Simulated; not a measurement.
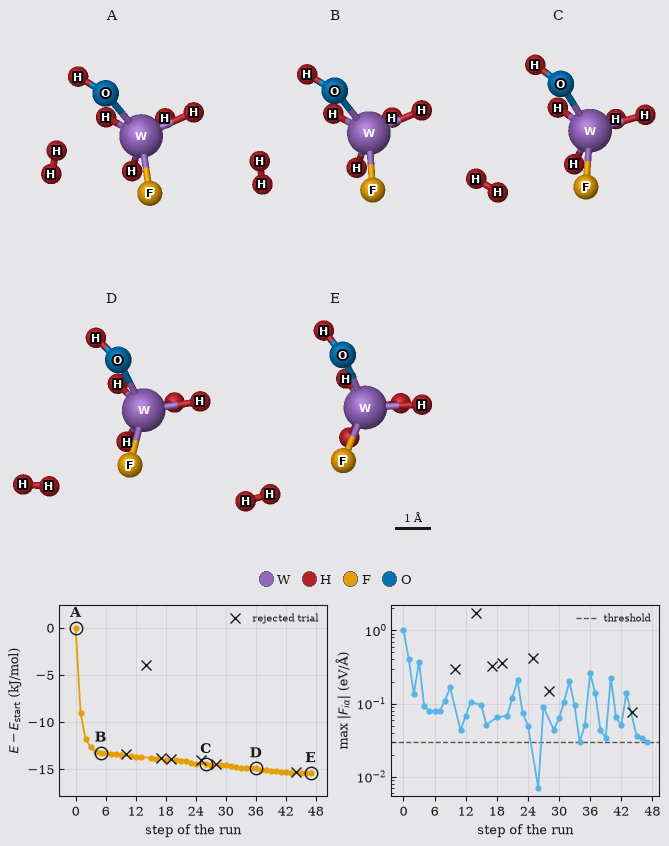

Frames of a relaxation of WH₇OF, marked on the history of the run. A ball-and-stick model, seen at a tilt.

The run was meant to prepare an end point of a later path (reaction) calculation, from a guessed geometry; whether the relaxed structure still is that end point isn't judged here.

Method: RKS CAM-B3LYP/def2-SVP. Set-up: no spin polarisation; force threshold 0.03 eV/Å; at most 50 steps.

Q: Describe the path.

A: After 40 accepted moves (47 points after the start) the energy has fallen by 15.4 kJ/mol. Largest force component: 1 eV/Å at the start, 0.03 eV/Å at the end. The line search rejected the trial steps at points 10, 14, 17, 19, 25, 28, 44 of the run, counted from 0. The forces were under the threshold at step 26 (counted from 0), but the run went on from there. An H atom moves most after the best rigid fit: 2.29 Å. By element the largest moves are H 2.29 Å, F 0.98 Å, O 0.81 Å, W 0.36 Å. Near-neighbour distances that change, for instance: H–W 2.636 → 4.701 Å, H–W 2.920 → 4.007 Å, O–W 1.910 → 1.870 Å, H–H 0.735 → 0.764 Å. Bond angles that change, for instance: F–W–H 103.3° → 107.5°, F–W–O 116.0° → 111.8°, H–W–O 136.0° → 133.2°. Cost: 67 s on 4 threads of Intel(R) Xeon(R) Platinum 8488C (Sapphire Rapids), with other jobs on the host, peak memory 0.24 GiB. From step 0 to 5: an H atom moves most (0.69 Å), energy −13.2 kJ/mol. From step 5 to 26: an H atom moves most (0.56 Å), energy −1.22 kJ/mol. From step 26 to 36: an H atom moves most (0.74 Å), energy −0.45 kJ/mol. From step 36 to 47: an H atom moves most (0.54 Å), energy −0.51 kJ/mol.

| step | E − E(0), kJ/mol | largest force component, eV/Å | note |
| --- | --- | --- | --- |
| 0 | 0.00 | 1.0232 |  |
| 1 | -9.04 | 0.4071 |  |
| 2 | -11.80 | 0.1360 |  |
| 3 | -12.61 | 0.3728 |  |
| 4 | -13.13 | 0.0923 |  |
| 5 | -13.23 | 0.0786 |  |
| 6 | -13.29 | 0.0786 |  |
| 7 | -13.33 | 0.0790 |  |
| 8 | -13.39 | 0.1096 |  |
| 9 | -13.46 | 0.1659 |  |
| 10 | -13.37 | 0.2964 | rejected |
| 12 | -13.70 | 0.0683 |  |
| 14 | -3.89 | 1.7002 | rejected |
| 16 | -13.87 | 0.0512 |  |
| 18 | -13.96 | 0.0647 |  |
| 20 | -14.03 | 0.0685 |  |
| 22 | -14.11 | 0.2072 |  |
| 24 | -14.40 | 0.0501 |  |
| 26 | -14.45 | 0.0071 |  |
| 28 | -14.46 | 0.1475 | rejected |
| 29 | -14.55 | 0.0439 |  |
| 31 | -14.67 | 0.1065 |  |
| 33 | -14.80 | 0.0946 |  |
| 35 | -14.84 | 0.0517 |  |
| 37 | -15.05 | 0.1380 |  |
| 39 | -15.15 | 0.0342 |  |
| 41 | -15.26 | 0.0657 |  |
| 43 | -15.33 | 0.1391 |  |
| 45 | -15.39 | 0.0358 |  |
| 47 | -15.40 | 0.0300 |  |

Limits of the set-up: the start holds two separate molecules, 2.2 Å apart at their closest, whose relative position is a soft coordinate and is computed without a dispersion correction.
